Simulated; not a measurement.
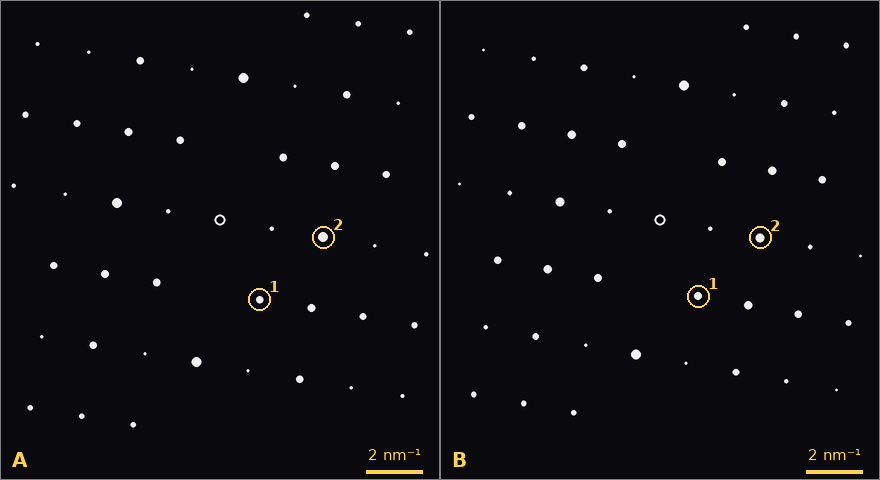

Kinematic electron diffraction patterns (200 kV, B = 0.5 Å², same scale) along [110] of the run's own cell, for the start and the end of one relaxation of YSi with the program, DFT PBE, scalar-relativistic, plane waves, PAW. k mesh 10×10×8. The start is a generated model structure, and the relaxation ends in the nearest stationary point of its symmetry, not necessarily the ground state. Spot 1 is -1 1 -1 and spot 2 is -2 2 0 in both.

Start structure:

```
Y Si
1.0
     2.05327   -5.42584    0.00000
     2.05327    5.42584    0.00000
     0.00000    0.00000    4.04642
Y Si
2 2
Direct
  0.85475 0.14525 0.25000
  0.14525 0.85475 0.75000
  0.56400 0.43600 0.25000
  0.43600 0.56400 0.75000
```

**Which pattern belongs to the start structure, and which to the relaxed one?**

B is the start: its cell gives d(1) = 3.244 Å, d(2) = 2.713 Å and an angle of 53.3°. A is the relaxed structure, with d(1) = 3.103 Å (-4.3 %), d(2) = 2.643 Å (-2.6 %) and 54.1°.

**What did the relaxation do to the structure and the energy?**

The volume changed by -3.8 % to 21.69 Å³ an atom; with the mean shift removed, the atoms moved by up to 0.13 Å relative to the cell (Si most); the space group stayed Cmcm (No. 63); the free energy fell by 71 meV an atom. Relaxed cell: a = 5.703 Å, b = 5.703 Å, c = 3.833 Å, α = 90.00°, β = 90.00°, γ = 135.90°.

The PBE cell relaxation behind this (4 atoms in its input) took 50 s on 2 threads of Arm Neoverse V2, with a peak memory of 0.54 GiB. Command: `dft run input.yaml --threads 2 --pin off --max-ram 2662MiB --backend cpu --events-out ev --progress --plain --runs-dir out`. The host was shared with other jobs. The program was a development build.
